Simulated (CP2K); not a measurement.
# PBE/DZVP-MOLOPT-SR-GTH (core potential) run of BSiN2H5 (SMILES N[SiH]1BN1)

Aim: the energy change on altering one bond length of BSiN2H5 at PBE/DZVP-MOLOPT-SR-GTH (core potential), from 2 runs. 

Program for the calculation: CP2K 2026.2.

1 further run of the same task is left out (set aside as unsound or not needed).

## 1. The molecule

The species is BSiN2H5 (9 atoms), meant as a singlet with charge 0. As SMILES, `N[SiH]1BN1`. The shape is that of a PBE0-D4/def2-TZVP optimisation. This is one conformer, not always the lowest.

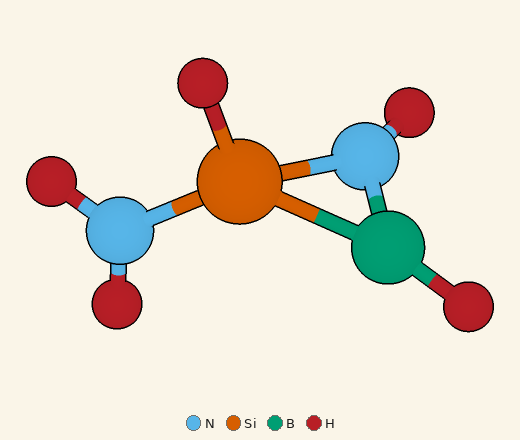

Viewed from a chosen angle; nitrogen blue, silicon orange, boron teal, hydrogen red.

## 2. A single-point energy at PBE/DZVP-MOLOPT-SR-GTH (core potential)

Input file molecule.inp:

```
&GLOBAL
 PROJECT molecule
 RUN_TYPE ENERGY
 PRINT_LEVEL MEDIUM
&END

&FORCE_EVAL
 METHOD Quickstep
 &DFT
  BASIS_SET_FILE_NAME BASIS_MOLOPT
  POTENTIAL_FILE_NAME GTH_POTENTIALS
  &QS
   METHOD GPW
   EPS_DEFAULT 1.0E-10
  &END
  ! real-space grids
  &MGRID
   CUTOFF 400
   REL_CUTOFF 50
   NGRIDS 4
  &END
  ! cluster boundary conditions
  &POISSON
   PERIODIC NONE
   POISSON_SOLVER MULTIPOLE
  &END
  &SCF
   SCF_GUESS ATOMIC
   EPS_SCF 1.0E-06
   MAX_SCF 30
   &OT
    MINIMIZER DIIS
    PRECONDITIONER FULL_ALL
   &END
   &OUTER_SCF
    EPS_SCF 1.0E-06
    MAX_SCF 8
   &END
  &END
  &XC
   &XC_FUNCTIONAL PBE
   &END
  &END
  ! extra output
  &PRINT
   &MOMENTS
    PERIODIC F
    REFERENCE COM
    MAX_MOMENT 1
   &END
   &MO_CUBES
    NLUMO 1
    NHOMO -1
    WRITE_CUBE F
   &END
   &HIRSHFELD OFF
   &END
  &END
 &END
 ! atoms, cell and kinds
 &SUBSYS
  &CELL
   ABC 10 12.2 9.9
   PERIODIC NONE
  &END
  &COORD
   N     -0.637800     1.588100     0.218200
   Si     0.258900     0.175500     0.530500
   B     -0.233900    -1.625800     0.110200
   N      0.650500    -0.971600    -0.738400
   H     -0.221300     2.503300     0.212900
   H     -1.561800     1.577300    -0.177300
   H      1.441200     0.620900     1.305200
   H     -0.741300    -2.702400     0.114400
   H      1.134000    -1.211600    -1.592900
  &END
  &TOPOLOGY
   &CENTER_COORDINATES
   &END
  &END
  &KIND N
   BASIS_SET DZVP-MOLOPT-SR-GTH-q5
   POTENTIAL GTH-PBE-q5
  &END
  &KIND Si
   BASIS_SET DZVP-MOLOPT-SR-GTH-q4
   POTENTIAL GTH-PBE-q4
  &END
  &KIND B
   BASIS_SET DZVP-MOLOPT-SR-GTH-q3
   POTENTIAL GTH-PBE-q3
  &END
  &KIND H
   BASIS_SET DZVP-MOLOPT-SR-GTH-q1
   POTENTIAL GTH-PBE-q1
  &END
 &END
&END
```

The run is started by

```console
$ OMP_NUM_THREADS=1 cp2k.psmp -i molecule.inp > molecule.out 2>&1
```

The program printed:

```text
CP2K| version string:                                       CP2K version 2026.2
[...]
 GLOBAL| Method name                                                        CP2K
[...]
 GLOBAL| Run type                                                         ENERGY
[...]
 DFT| Spin restricted Kohn-Sham (RKS) calculation                            RKS
 DFT| Multiplicity                                                             1
[...]
 DFT| Charge                                                                   0
[...]
 FUNCTIONAL| PBE:
 QS| Method:                                                                 GPW
[...]
 QS| Density cutoff [a.u.]:                                                200.0
[...]
 QS| Relative density cutoff [a.u.]:                                        25.0
[...]
                             - Atoms:                                          9
[...]
                             - Spherical basis functions:                     77
[...]
 Number of electrons:                                                         22
[...]
     1 OT DIIS     0.15E+00    1.5     0.26090753       -27.0516327498 -2.71E+01
[...]
     1 OT DIIS     0.15E+00    3.2     0.00000097       -29.6112076930 -5.60E-11
  *** SCF run converged in     1 steps ***
[...]
  Overlap energy of the core charge distribution:               0.00000326582052
  Self energy of the core charge distribution:                -73.07103888567380
  Core Hamiltonian energy:                                     21.59262359219185
  Hartree energy:                                              31.04104912451160
  Exchange-correlation energy:                                 -9.17384478980742
  Total energy:                                               -29.61120769295724
[...]
                     Mulliken Population Analysis
 #  Atom  Element  Kind  Atomic population                           Net charge
       1     N        1          5.283322                             -0.283322
       2     Si       2          3.883835                              0.116165
       3     B        3          3.182587                             -0.182587
       4     N        1          5.095459                             -0.095459
       5     H        4          0.891536                              0.108464
       6     H        4          0.888788                              0.111212
       7     H        4          0.949591                              0.050409
       8     H        4          0.936994                              0.063006
       9     H        4          0.887889                              0.112111
 # Total charge                             22.000000                  0.000000
[...]
  Dipole moment [Debye]
    X=  0.1670351E+00 Y=  0.1306440E+01 Z= -0.1458766E+01  Total=      1.9653710
[...]
 HOMO - LUMO gap [eV] :    4.352704
 ENERGY| Total FORCE_EVAL ( QS ) energy [hartree]            -29.611207692957237
[...]
```

Run time: 52 s. Hardware: 1 thread of Arm Neoverse V1, shared host; peak memory 0.9 GiB.

## 3. The distorted shape, same level

Input file molecule.inp:

```
&GLOBAL
  PROJECT molecule
  RUN_TYPE ENERGY
  PRINT_LEVEL MEDIUM
&END GLOBAL

&FORCE_EVAL
  METHOD QUICKSTEP
  &DFT
    BASIS_SET_FILE_NAME BASIS_MOLOPT
    POTENTIAL_FILE_NAME GTH_POTENTIALS
    CHARGE 0
    MULTIPLICITY 1
    &QS
      METHOD GPW
      EPS_DEFAULT 1.0E-10
    &END QS
    &MGRID
      CUTOFF 400
      REL_CUTOFF 50
      NGRIDS 4
    &END MGRID
    &POISSON
      PERIODIC NONE
      POISSON_SOLVER MULTIPOLE
    &END POISSON
    &SCF
      SCF_GUESS ATOMIC
      EPS_SCF 1.0E-06
      MAX_SCF 40
      &OT ON
        MINIMIZER DIIS
        PRECONDITIONER FULL_SINGLE_INVERSE
      &END OT
      &OUTER_SCF
        EPS_SCF 1.0E-06
        MAX_SCF 10
      &END OUTER_SCF
    &END SCF
    &XC
      &XC_FUNCTIONAL PBE
      &END XC_FUNCTIONAL
    &END XC
    &PRINT
      &MOMENTS
        PERIODIC F
        REFERENCE COM
        MAX_MOMENT 1
      &END MOMENTS
      &MO_CUBES
        NLUMO 3
        NHOMO -1
        WRITE_CUBE F
      &END MO_CUBES
      &HIRSHFELD OFF
      &END HIRSHFELD
    &END PRINT
  &END DFT
  &SUBSYS
    &CELL
      ABC [angstrom] 10.5 12.9 9.9
      PERIODIC NONE
    &END CELL
    &COORD
      N      4.448326     8.490798     5.155901
      Si     5.793374     6.371902     5.624350
      B      5.300574     4.570602     5.204050
      N      6.184974     5.224802     4.355450
      H      4.864826     9.405998     5.150601
      H      3.524326     8.479998     4.760401
      H      6.975674     6.817302     6.399050
      H      4.793174     3.494002     5.208250
      H      6.668474     4.984802     3.500950
    &END COORD
    &KIND N
      BASIS_SET DZVP-MOLOPT-SR-GTH-q5
      POTENTIAL GTH-PBE-q5
    &END KIND
    &KIND Si
      BASIS_SET DZVP-MOLOPT-SR-GTH-q4
      POTENTIAL GTH-PBE-q4
    &END KIND
    &KIND B
      BASIS_SET DZVP-MOLOPT-SR-GTH-q3
      POTENTIAL GTH-PBE-q3
    &END KIND
    &KIND H
      BASIS_SET DZVP-MOLOPT-SR-GTH-q1
      POTENTIAL GTH-PBE-q1
    &END KIND
  &END SUBSYS
&END FORCE_EVAL
```

The run is started by

```console
$ OMP_NUM_THREADS=1 cp2k.psmp -i molecule.inp > molecule.out 2>&1
```

The program printed, cut to the lines that bear on the results:

```text
CP2K| version string:                                       CP2K version 2026.2
[...]
 GLOBAL| Method name                                                        CP2K
[...]
 GLOBAL| Run type                                                         ENERGY
[...]
 DFT| Spin restricted Kohn-Sham (RKS) calculation                            RKS
 DFT| Multiplicity                                                             1
[...]
 DFT| Charge                                                                   0
[...]
 FUNCTIONAL| PBE:
 QS| Method:                                                                 GPW
[...]
 QS| Density cutoff [a.u.]:                                                200.0
[...]
 QS| Relative density cutoff [a.u.]:                                        25.0
[...]
                             - Atoms:                                          9
[...]
                             - Spherical basis functions:                     77
[...]
 Number of electrons:                                                         22
[...]
     1 OT DIIS     0.80E-01    1.7     0.22724695       -27.0005559920 -2.70E+01
[...]
     5 OT DIIS     0.80E-01    1.8     0.00000080       -29.5023784339 -7.90E-11
  *** SCF run converged in     5 steps ***
[...]
  Overlap energy of the core charge distribution:               0.00000326079061
  Self energy of the core charge distribution:                -73.07103888567380
  Core Hamiltonian energy:                                     21.13907851542256
  Hartree energy:                                              31.43511628220071
  Exchange-correlation energy:                                 -9.00553760665082
  Total energy:                                               -29.50237843391074
[...]
                     Mulliken Population Analysis
 #  Atom  Element  Kind  Atomic population                           Net charge
       1     N        1          5.511496                             -0.511496
       2     Si       2          3.761597                              0.238403
       3     B        3          3.109681                             -0.109681
       4     N        1          5.053052                             -0.053052
[...]
  Dipole moment [Debye]
    X=  0.1924643E+01 Y= -0.1989336E+01 Z= -0.1085563E+01  Total=      2.9732399
[...]
 HOMO - LUMO gap [eV] :    1.537759
 ENERGY| Total FORCE_EVAL ( QS ) energy [hartree]            -29.502378433910742
[...]
```

Wall time 81 s (1 thread of Arm Neoverse V1, shared host); peak memory 0.97 GiB.

## 4. Outcome

At PBE/DZVP-MOLOPT-SR-GTH (core potential):

| quantity | value |
| --- | --- |
| first shape: total energy | -29.61121 Eh |
| first shape: dipole moment | 1.97 D |
| first shape: HOMO energy | -5.42 eV |
| first shape: LUMO energy | -1.06 eV |
| first shape: HOMO–LUMO gap | 4.35 eV |
| distorted shape: total energy | -29.50238 Eh |
| distorted shape: dipole moment | 2.97 D |
| distorted shape: HOMO energy | -4.22 eV |
| distorted shape: LUMO energy | -2.68 eV |
| distorted shape: HOMO–LUMO gap | 1.54 eV |
| energy change with the N1–Si2 bond stretched from 1.702 to 2.553 Å | 2.961 eV |

With the N1–Si2 bond stretched from 1.702 to 2.553 Å the energy rises by 2.96 eV (68 kcal/mol). The first shape isn't relaxed at this level, so the change isn't measured from a minimum.
